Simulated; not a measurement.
**Run report: CH₆N₂ (charge −1), single-point calculation**

The run: single-point calculation of CH₆N₂, charge −1, multiplicity 2. Method and program: UKS B2PLYP/6-31++G**.

The geometry comes from this level: PBE0-D4/def2-TZVP.

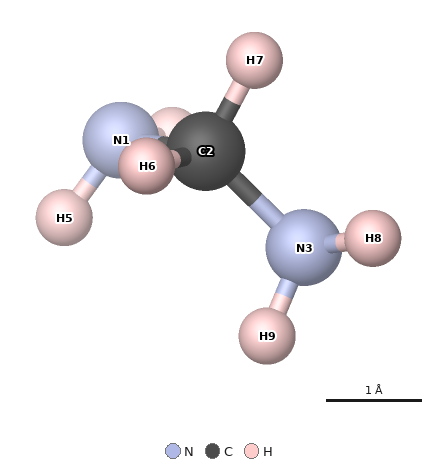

Fig. 1: The structure as given in the input (ball-and-stick view, seen at a tilt; atoms are numbered from 1 in the order of the input). Bond lengths as drawn: C–H 1.09 to 1.10 Å, C–N 1.44 to 1.46 Å and H–N 1.01 Å.

The input:
```yaml
crystal:
  periodic: [false, false, false]
  atoms:
    - {symbol: N, position_ang: [-0.694151, 0.647090, -0.938122]}
    - {symbol: C, position_ang: [0.450392, 0.161483, -0.212026]}
    - {symbol: N, position_ang: [0.127022, -0.867808, 0.769902]}
    - {symbol: H, position_ang: [-1.240224, -0.139090, -1.271556]}
    - {symbol: H, position_ang: [-1.297122, 1.195312, -0.337289]}
    - {symbol: H, position_ang: [0.955841, 1.037452, 0.218311]}
    - {symbol: H, position_ang: [1.147825, -0.287482, -0.925413]}
    - {symbol: H, position_ang: [0.966534, -1.330393, 1.098885]}
    - {symbol: H, position_ang: [-0.327619, -0.462866, 1.580209]}
basis:
  gaussian: {orbitals: "6-31++G**"}
total_charge: -1
magnetization: {spin_polarized: true, initial_magnetization: 1}
hamiltonian: {xc: {name: B2PLYP}, dispersion: d4}
accuracy: high
```

Hardware: 2 threads of Arm Neoverse V1, 23 GiB of memory available, shared host.

Run as:
```bash
dft run in.yaml --threads 2 --pin off --events-out ev --progress --plain --max-ram 4352MiB
```

Output:
```
Error: invalid value for `hamiltonian.dispersion`: no damping is tabulated for this functional; type it, or the functional that lends it
```

Outcome:

| quantity | value |
| --- | --- |
| outcome | refused by the program |

This input holds a deliberate fault: damping. The program refused the input: “invalid value for `hamiltonian.dispersion`: no damping is tabulated for this functional; type it, or the functional that lends it”

The run behind this (9 atoms in its input) lasted 0.05 s of wall time on 2 threads of Arm Neoverse V1. The machine was shared with other jobs. The program was a development build.
